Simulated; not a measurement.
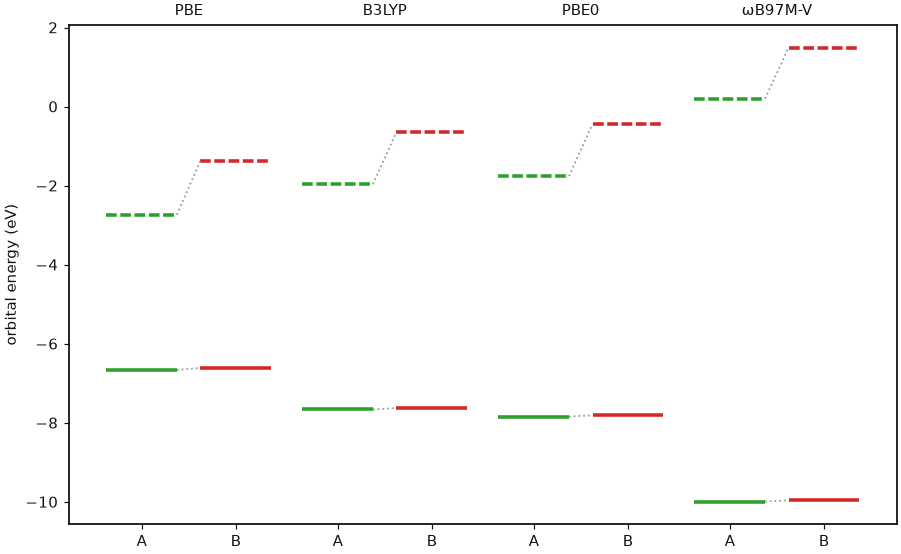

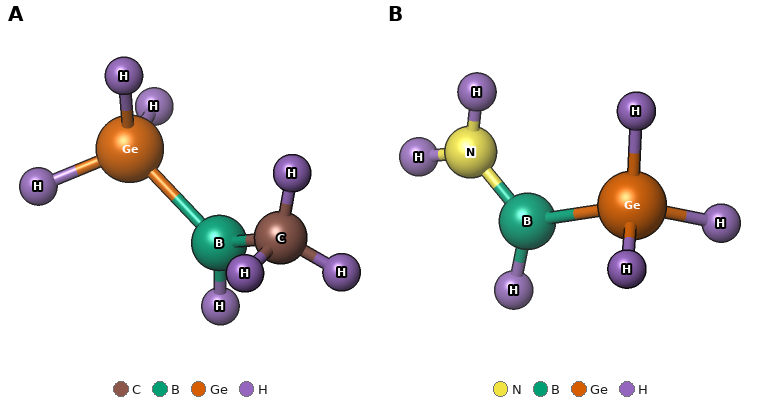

One change: A, CH₇BGe (SMILES C[BH][GeH3]), becomes B, BGeNH₆ (SMILES N[BH][GeH3]). CH₃ on B is replaced by NH₂. HOMO (solid) and LUMO (dashed) computed in def2-TZVPP at PBE0-D4/def2-TZVP geometries, both minima by their frequencies, gas phase. Empty levels above zero depend strongly on the basis.

> What does the change do to HOMO and LUMO?

PBE: the HOMO rises by 0.05 eV, the LUMO rises by 1.36 eV, and the separation goes from 3.93 to 5.24 eV. B3LYP: the HOMO rises by 0.04 eV, the LUMO rises by 1.32 eV, and the separation goes from 5.70 to 6.98 eV. PBE0: the HOMO rises by 0.03 eV, the LUMO rises by 1.32 eV, and the separation goes from 6.08 to 7.37 eV. ωB97M-V: the HOMO rises by 0.03 eV, the LUMO rises by 1.29 eV, and the separation goes from 10.19 to 11.45 eV.

> Do the functionals agree on the effect?

They agree on the direction for both levels; the HOMO shift lies between 0.03 and 0.05 eV and the LUMO shift between 1.29 and 1.36 eV, while the separations themselves differ by up to 6.3 eV between functionals.
